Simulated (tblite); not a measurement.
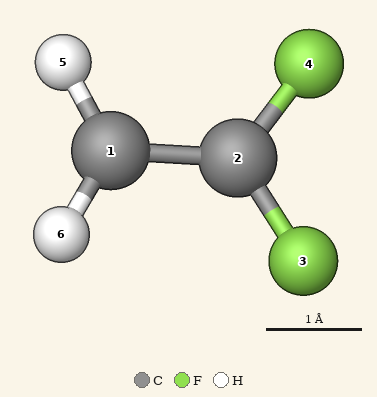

*The structure as given in the input (ball-and-stick view, seen at an oblique angle; atoms are numbered from 1 in the order of the input).*

**Geometry relaxation, with input and output: C2H2F2 (charge +1)**

C2H2F2, charge +1, multiplicity 2, SMILES [CH2]C(F)=[F+], computed with GFN2-xTB geometry optimisation, gas phase (tblite 0.8.0).

### The input
```
{"job": {"kind": "relax", "xc": "GFN2-xTB", "basis": "xTB"}, "charge": 1, "multiplicity": 2}
C      0.657700    -0.358900    -0.055600
C     -0.526400     0.294400     0.004300
F     -1.673600    -0.298700     0.086400
F     -0.656500     1.603200     0.039500
H      1.565200     0.212000    -0.080800
H      0.645600    -1.442400    -0.080700
```

The first line tells a small driver script what to run in tblite; the rest is the geometry in Å.

Run on 1 CPU thread, shared host.

Run as:
```bash
OMP_NUM_THREADS=1 python <driver script> task.json out
```

### Log
```
step      E/eV     max force
  0    -384.70408    2.759
  1    -384.76218    0.908
  2    -384.77410    0.196
  3    -384.77616    0.150
  4    -384.77971    0.152
  5    -384.78070    0.111
  6    -384.78144    0.060
  7    -384.78166    0.046
  8    -384.78176    0.034
  9    -384.78180    0.023
 10    -384.78183    0.013
 11    -384.78184    0.009
```

### Trajectory as extended XYZ (Å, eV, eV/Å), 12 frames, from step=0 to step=11
```
6
Properties=species:S:1:pos:R:3:forces:R:3 step=0 energy=-384.70408
C     0.6577   -0.3589   -0.0556    0.4720  -0.5120  -0.0940
C    -0.5264    0.2944    0.0043   -2.1350   1.7170   0.3250
F    -1.6736   -0.2987    0.0864    0.6120   0.3750  -0.1060
F    -0.6565    1.6032    0.0395    0.1960  -1.4710  -0.0900
H     1.5652    0.2120   -0.0808    0.6350   0.1350  -0.0280
H     0.6456   -1.4424   -0.0807    0.2200  -0.2450  -0.0060
6
Properties=species:S:1:pos:R:3:forces:R:3 step=1 energy=-384.76218
C     0.6644   -0.3662   -0.0569   -0.7390   0.5270  -0.0010
C    -0.5569    0.3190    0.0089    0.7200  -0.5060   0.0860
F    -1.6648   -0.2933    0.0849   -0.4580  -0.0640  -0.0220
F    -0.6537    1.5822    0.0382   -0.0840   0.3320  -0.0290
H     1.5742    0.2139   -0.0812    0.3830  -0.0060  -0.0250
H     0.6488   -1.4459   -0.0808    0.1780  -0.2840  -0.0090
6
Properties=species:S:1:pos:R:3:forces:R:3 step=2 energy=-384.77410
C     0.6567   -0.3609   -0.0570   -0.0150   0.0720  -0.0270
C    -0.5508    0.3149    0.0102   -0.0810  -0.0620   0.1160
F    -1.6693   -0.2937    0.0846   -0.1740   0.0620  -0.0340
F    -0.6545    1.5845    0.0378   -0.0510   0.0590  -0.0290
H     1.5790    0.2140   -0.0815    0.1670  -0.1000  -0.0210
H     0.6509   -1.4492   -0.0809    0.1540  -0.0310  -0.0050
6
Properties=species:S:1:pos:R:3:forces:R:3 step=3 energy=-384.77616
C     0.6558   -0.3593   -0.0575    0.0570  -0.0150  -0.0150
C    -0.5521    0.3139    0.0123   -0.1170   0.0210   0.0910
F    -1.6725   -0.2927    0.0840   -0.1280   0.0680  -0.0280
F    -0.6553    1.5854    0.0373   -0.0490  -0.0060  -0.0210
H     1.5823    0.2124   -0.0819    0.0980  -0.1090  -0.0210
H     0.6537   -1.4501   -0.0810    0.1390   0.0410  -0.0060
6
Properties=species:S:1:pos:R:3:forces:R:3 step=4 energy=-384.77971
C     0.6549   -0.3567   -0.0587    0.0830  -0.0790   0.0300
C    -0.5569    0.3129    0.0187   -0.0880   0.0540   0.0040
F    -1.6825   -0.2887    0.0820    0.0170   0.0850  -0.0090
F    -0.6585    1.5863    0.0357   -0.0420  -0.0730   0.0050
H     1.5917    0.2061   -0.0833   -0.0580  -0.1090  -0.0210
H     0.6632   -1.4504   -0.0814    0.0880   0.1230  -0.0090
6
Properties=species:S:1:pos:R:3:forces:R:3 step=5 energy=-384.78070
C     0.6551   -0.3563   -0.0586    0.0240  -0.0480   0.0440
C    -0.5591    0.3126    0.0211   -0.0130   0.0440  -0.0280
F    -1.6860   -0.2860    0.0812    0.0300   0.0580  -0.0010
F    -0.6603    1.5860    0.0352   -0.0310  -0.0640   0.0130
H     1.5943    0.2022   -0.0841   -0.0750  -0.0790  -0.0190
H     0.6681   -1.4489   -0.0817    0.0640   0.0890  -0.0090
6
Properties=species:S:1:pos:R:3:forces:R:3 step=6 energy=-384.78144
C     0.6549   -0.3564   -0.0575   -0.0320  -0.0010   0.0430
C    -0.5604    0.3127    0.0223    0.0310   0.0030  -0.0410
F    -1.6885   -0.2828    0.0806    0.0270   0.0180   0.0040
F    -0.6624    1.5849    0.0351   -0.0130  -0.0030   0.0160
H     1.5951    0.1976   -0.0852   -0.0500  -0.0300  -0.0150
H     0.6733   -1.4465   -0.0821    0.0370   0.0130  -0.0060
6
Properties=species:S:1:pos:R:3:forces:R:3 step=7 energy=-384.78166
C     0.6545   -0.3565   -0.0564   -0.0350   0.0070   0.0290
C    -0.5603    0.3127    0.0218    0.0250   0.0040  -0.0290
F    -1.6885   -0.2816    0.0805    0.0070  -0.0040   0.0020
F    -0.6632    1.5846    0.0354   -0.0010   0.0190   0.0130
H     1.5942    0.1958   -0.0857   -0.0200  -0.0030  -0.0120
H     0.6753   -1.4454   -0.0823    0.0250  -0.0220  -0.0030
6
Properties=species:S:1:pos:R:3:forces:R:3 step=8 energy=-384.78176
C     0.6539   -0.3567   -0.0554   -0.0150  -0.0010   0.0120
C    -0.5600    0.3130    0.0210    0.0000   0.0040  -0.0120
F    -1.6882   -0.2812    0.0805   -0.0030  -0.0090  -0.0020
F    -0.6635    1.5847    0.0358    0.0050   0.0260   0.0080
H     1.5932    0.1950   -0.0862   -0.0030   0.0090  -0.0080
H     0.6765   -1.4453   -0.0824    0.0170  -0.0290   0.0010
6
Properties=species:S:1:pos:R:3:forces:R:3 step=9 energy=-384.78180
C     0.6535   -0.3569   -0.0547    0.0000  -0.0070   0.0000
C    -0.5600    0.3133    0.0203   -0.0110   0.0080   0.0000
F    -1.6879   -0.2811    0.0805   -0.0070  -0.0060  -0.0040
F    -0.6636    1.5852    0.0361    0.0070   0.0140   0.0050
H     1.5926    0.1948   -0.0866    0.0010   0.0110  -0.0060
H     0.6774   -1.4457   -0.0825    0.0100  -0.0200   0.0050
6
Properties=species:S:1:pos:R:3:forces:R:3 step=10 energy=-384.78183
C     0.6532   -0.3571   -0.0543    0.0060  -0.0080  -0.0060
C    -0.5601    0.3137    0.0200   -0.0100   0.0030   0.0070
F    -1.6880   -0.2812    0.0803   -0.0050   0.0010  -0.0060
F    -0.6635    1.5857    0.0364    0.0070   0.0020   0.0030
H     1.5923    0.1949   -0.0869   -0.0030   0.0080  -0.0040
H     0.6781   -1.4463   -0.0824    0.0050  -0.0070   0.0070
6
Properties=species:S:1:pos:R:3:forces:R:3 step=11 energy=-384.78184
C     0.6531   -0.3573   -0.0543    0.0030  -0.0050  -0.0070
C    -0.5603    0.3138    0.0200   -0.0030  -0.0020   0.0060
F    -1.6882   -0.2812    0.0802   -0.0030   0.0050  -0.0060
F    -0.6633    1.5859    0.0366    0.0060  -0.0050   0.0030
H     1.5922    0.1950   -0.0871   -0.0060   0.0060  -0.0030
H     0.6785   -1.4467   -0.0822    0.0030   0.0010   0.0070
```

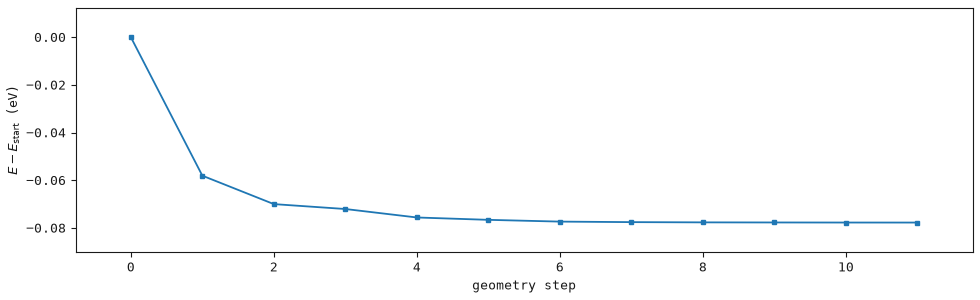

*Progress of the relaxation, step by step (steps are counted from 0).*

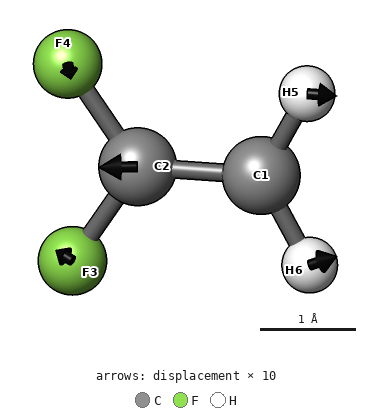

*The starting structure with the displacements as black arrows, magnified 10 times (ball-and-stick view, seen at a tilt). The two geometries are laid on each other by the best rigid fit.*

C2 moves most after the best rigid fit: 0.042 Å. By element the largest moves are C 0.042 Å, H 0.033 Å, F 0.024 Å. Among the contacts that change: C2–F4 1.316 → 1.276 Å, C1–C2 1.354 → 1.389 Å, C1–H5 1.072 → 1.090 Å, C2–F3 1.294 → 1.277 Å. Among the angles that change: H5–C1–H6 122.8° → 119.0°, C2–C1–H6 118.3° → 120.3°. Over 11 geometry steps the energy falls by 0.078 eV. The largest force component goes from 2.1 to 0.007 eV/Å. (Atoms are counted from 1 in the order of the input.)

### Key numbers

| quantity | value |
| --- | --- |
| outcome | converged |
| total energy | −384.7818 eV |
| peak memory | 0.34 GiB |

The GFN2-xTB geometry optimisation behind this (6 atoms in its input) took 0.04 s of wall time on one thread of Intel Xeon 6975P-C. The machine was shared, so the time is rough.
